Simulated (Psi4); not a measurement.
**One shape, several levels: doublet SiH2O+**

Wanted: a comparison of 3 runs (UHF/STO-3G, UB3LYP/6-31G*, UTPSSh/def2-TZVPP) of doublet SiH2O+. 

Program for the calculation: Psi4 1.11.

**1. The system as given**

SiH2O+: 4 atoms, total charge +1, spin state doublet. As SMILES of the parent species, `O=[SiH2]`. The coordinates come from a PBE0-D4/def2-TZVP relaxation. That shape belongs to the parent species and isn't relaxed for this state.

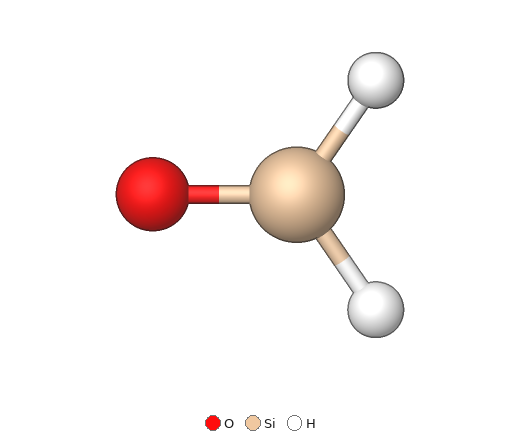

Viewed from a chosen angle; oxygen red, silicon light orange, hydrogen white.

**2. Energy and gradient at UHF/STO-3G (run 1)**

File h2osi.dat:

```
memory 2200 mb

molecule {
  1 2
  O     -0.283200     0.413500     1.469500
  Si    -0.006700     0.009800     0.034900
  H      0.439900    -1.346000    -0.376200
  H     -0.150000     0.922700    -1.128300
  units angstrom
  symmetry c1
  no_reorient
  no_com
}

set {
  basis STO-3G
  reference uhf
  puream true
  e_convergence 1e-09
  d_convergence 1e-08
  scf_type pk
  maxiter 100
}

energy_value, wavefunction = gradient('scf', return_wfn=True)
oeprop(wavefunction, 'WIBERG_LOWDIN_INDICES', 'DIPOLE', 'MAYER_INDICES', title='SCF')
print_variables()
```

Started as:

```sh
$ psi4 h2osi.dat h2osi.out -n 1
```

h2osi.out:

```text
[...]
  Running in c1 symmetry.
[...]
  Nuclear repulsion =   52.484789994440838
[...]
  Multiplicity = 2
[...]
  Nalpha       = 12
  Nbeta        = 11
[...]
    Number of basis functions: 16
[...]
   @UHF iter   1:  -360.10997238469696   -1.13518e+00   2.58031e-02 ADIIS/DIIS
[...]
   @UHF iter  15:  -360.33535595722901   -1.70530e-13   5.94383e-09 DIIS
[...]
   @S^2 Observed:                7.707661896E-01
[...]
    Orbital Energies [Eh]
    ---------------------
    Alpha Occupied:
       1A    -68.397667     2A    -20.666721     3A     -6.376941
       4A     -4.403413     5A     -4.399343     6A     -4.398948
       7A     -1.668895     8A     -0.956335     9A     -0.908807
      10A     -0.806217    11A     -0.797285    12A     -0.723754
    Alpha Virtual:
      13A     -0.093572    14A      0.060097    15A      0.260876
      16A      0.320795
    Beta Occupied:
[...]
  @UHF Final Energy:  -360.33535595722901
   => Energetics <=
    Nuclear Repulsion Energy =             52.4847899944408383
    One-Electron Energy =                -597.8477808875891242
    Two-Electron Energy =                 185.0276349359193091
    Total Energy =                       -360.3353559572290123
  UHF NO Occupations:
  HONO-2 :   10  A 1.9985140
  HONO-1 :   11  A 1.9929437
[...]
  -Total Gradient:
     Atom            X                  Y                   Z
    ------   -----------------  -----------------  -----------------
       1        0.025110863433    -0.036663527833    -0.130294250951
       2       -0.034423934198     0.050244200490     0.178704721293
       3        0.007694026530    -0.018477458093    -0.020318413217
       4        0.001619044235     0.004896785437    -0.028092057126
[...]
```

Run time: 4.2 s. Hardware: 1 thread of Intel Xeon Platinum 8259CL at 2.50GHz (Skylake/Cascade Lake), shared host; peak memory 0.18 GiB.

**3. Energy and gradient at UB3LYP/6-31G(d) (Cartesian functions) (run 2)**

File calc.dat:

```
memory 2200 mb

molecule system {
  1 2
  O
  Si 1 R2
  H 2 R3 1 A3
  H 2 R4 3 A4 1 D4

  R2 = 1.515752
  R3 = 1.485479
  A3 = 124.04596
  R4 = 1.485583
  A4 = 111.91136
  D4 = -179.99635
  symmetry c1
  no_reorient
  no_com
}

set reference uks
set puream false
set e_convergence 1e-09
set d_convergence 1e-08
set scf_type pk
set dft_radial_points 99
set dft_spherical_points 590
set maxiter 100

energy_value, wavefunction = gradient('b3lyp/6-31G*', return_wfn=True)
oeprop(wavefunction, 'LOWDIN_CHARGES', 'MULLIKEN_CHARGES', 'MAYER_INDICES')
```

Started as:

```sh
$ psi4 -i calc.dat -o calc.out -n 1
```

calc.out:

```text
[...]
  Running in c1 symmetry.
[...]
  Nuclear repulsion =   52.484779902490381
[...]
  Multiplicity = 2
[...]
  Nalpha       = 12
  Nbeta        = 11
[...]
    Number of basis functions: 38
[...]
   @UKS iter   1:  -365.20398894254652    1.88986e-01   1.96890e-02 DIIS/ADIIS
[...]
   @UKS iter  13:  -365.50552998466270   -3.97904e-12   6.44159e-09 DIIS
[...]
   @S^2 Observed:                7.574865928E-01
[...]
  @UKS Final Energy:  -365.50552998466270
   => Energetics <=
    Nuclear Repulsion Energy =             52.4847799024903807
    One-Electron Energy =                -602.5018523991230950
    Two-Electron Energy =                 208.6494242474218765
    DFT Exchange-Correlation Energy =     -24.1378817354517814
    Empirical Dispersion Energy =           0.0000000000000000
    VV10 Nonlocal Energy =                  0.0000000000000000
    Total Energy =                       -365.5055299846627008
[...]
  -Total Gradient:
     Atom            X                  Y                   Z
    ------   -----------------  -----------------  -----------------
       1        0.000000841322     0.000000343029     0.087502368019
       2       -0.000003301411    -0.000031340992    -0.105030569256
       3        0.000001445202     0.006064129957     0.008754824581
       4        0.000001014721    -0.006033131760     0.008774451488
[...]
```

Wall time 20 s (1 thread of Intel Xeon Platinum 8259CL at 2.50GHz (Skylake/Cascade Lake), shared host); peak memory 0.45 GiB.

**4. Energy and forces at UTPSSh/def2-TZVPP (run 3)**

File h2osi.xyz:

```xyz
4
H2OSi
O     -0.283200     0.413500     1.469500
Si    -0.006700     0.009800     0.034900
H      0.439900    -1.346000    -0.376200
H     -0.150000     0.922700    -1.128300
```

File job.py:

```python
import psi4

psi4.set_memory('2200 MB')
psi4.set_num_threads(1)
psi4.core.set_output_file('h2osi.out', False)

with open('h2osi.xyz') as f:
    atoms = ''.join(f.readlines()[2:])
molecule = psi4.geometry('1 2\n' + atoms + 'symmetry c1\nno_reorient\nno_com')

options = {'basis': 'def2-TZVPP', 'reference': 'uks', 'puream': True, 'e_convergence': 1e-09, 'd_convergence': 1e-08, 'scf_type': 'pk', 'dft_radial_points': 99, 'dft_spherical_points': 590, 'maxiter': 100}
psi4.set_options(options)

E, wfn = psi4.gradient("tpssh", molecule=molecule, return_wfn=True)
psi4.oeprop(wfn, "MAYER_INDICES", "DIPOLE", "LOWDIN_CHARGES")
print('gradient / Eh bohr^-1')
print(E.np.round(6))
print(f'energy = {wfn.energy():.10f} Eh')
for k, v in sorted(psi4.core.scalar_variables().items()):
    print(f'{k:45s} {v:18.10f}')
```

Started as:

```sh
$ python job.py
```

h2osi.out:

```text
[...]
  Running in c1 symmetry.
[...]
  Nuclear repulsion =   52.484789994440838
[...]
  Multiplicity = 2
[...]
  Nalpha       = 12
  Nbeta        = 11
[...]
    Number of basis functions: 101
[...]
   @UKS iter   1:  -365.26557614087130    1.95643e-01   8.09986e-03 DIIS/ADIIS
[...]
   @UKS iter  13:  -365.57264015878172   -6.02540e-12   5.01233e-09 DIIS
[...]
   @S^2 Observed:                7.575032986E-01
[...]
  @UKS Final Energy:  -365.57264015878172
   => Energetics <=
    Nuclear Repulsion Energy =             52.4847899944408383
    One-Electron Energy =                -602.8624591015261558
    Two-Electron Energy =                 211.8814159795319938
    DFT Exchange-Correlation Energy =     -27.0763870312283466
    Empirical Dispersion Energy =           0.0000000000000000
    VV10 Nonlocal Energy =                  0.0000000000000000
    Total Energy =                       -365.5726401587817236
[...]
  -Total Gradient:
     Atom            X                  Y                   Z
    ------   -----------------  -----------------  -----------------
       1        0.013687754804    -0.019985916481    -0.071022671529
       2       -0.016997133745     0.024805222582     0.088251334081
       3        0.000479218002     0.002107028166    -0.010101977246
       4        0.002830120286    -0.006926275054    -0.007126473262
[...]
```

The script printed:

```text
gradient / Eh bohr^-1
[[ 0.013688 -0.019986 -0.071023]
 [-0.016997  0.024805  0.088251]
 [ 0.000479  0.002107 -0.010102]
 [ 0.00283  -0.006926 -0.007126]]
energy = -365.5726401588 Eh
CURRENT ENERGY                                   -365.5726401588
CURRENT REFERENCE ENERGY                         -365.5726401588
DD SOLVATION ENERGY                                 0.0000000000
DFT FUNCTIONAL TOTAL ENERGY                      -365.5726401588
DFT TOTAL ENERGY                                 -365.5726401588
DFT VV10 ENERGY                                     0.0000000000
DFT XC ENERGY                                     -27.0763870312
GRID ELECTRONS ALPHA                               11.9999999956
GRID ELECTRONS BETA                                10.9999999931
GRID ELECTRONS TOTAL                               22.9999999887
NUCLEAR REPULSION ENERGY                           52.4847899944
ONE-ELECTRON ENERGY                              -602.8624591015
PCM POLARIZATION ENERGY                             0.0000000000
PE ENERGY                                           0.0000000000
SCF ITERATION ENERGY                             -365.5726401588
SCF ITERATIONS                                     13.0000000000
SCF TOTAL ENERGY                                 -365.5726401588
TWO-ELECTRON ENERGY                               211.8814159795
XC GRID RADIAL POINTS                              99.0000000000
XC GRID SPHERICAL POINTS                          590.0000000000
XC GRID TOTAL POINTS                           224638.0000000000
```

Wall time 1.9 min (1 thread of Intel Xeon Platinum 8259CL at 2.50GHz (Skylake/Cascade Lake), shared host); peak memory 1.1 GiB.

**5. The series**

```csv
run,level,Cartesian functions,properties,energy (Eh),HOMO energy (eV),LUMO energy (eV),⟨S²⟩,wall time
1,UHF/STO-3G,no,"(wiberg, dipole, mayer)",-360.335356,-19.50,-2.65,0.771,4.2 s
2,UB3LYP/6-31G* (Cartesian functions),yes,"(lowdin, mulliken, mayer)",-365.505530,-17.60,-13.60,0.757,20 s
3,UTPSSh/def2-TZVPP,no,"(mayer, dipole, lowdin)",-365.572640,-17.18,-13.87,0.758,1.9 min
```

**6. Summary of results**

| quantity | value |
| --- | --- |
| run 3: total energy | -365.57264 Eh |
| run 3: HOMO energy (highest over α and β) | -17.18 eV |
| run 3: LUMO energy (lowest over α and β) | -13.87 eV |
| run 3: ⟨S²⟩ | 0.758 |
| run 3: largest force on an atom | 4.794 eV/Å |

**Reading.** Totals of different functionals can't be ranked against each other. In run 1 the basis is minimal, so the values are rough. All runs together took 2.3 min, the longest 1.9 min.
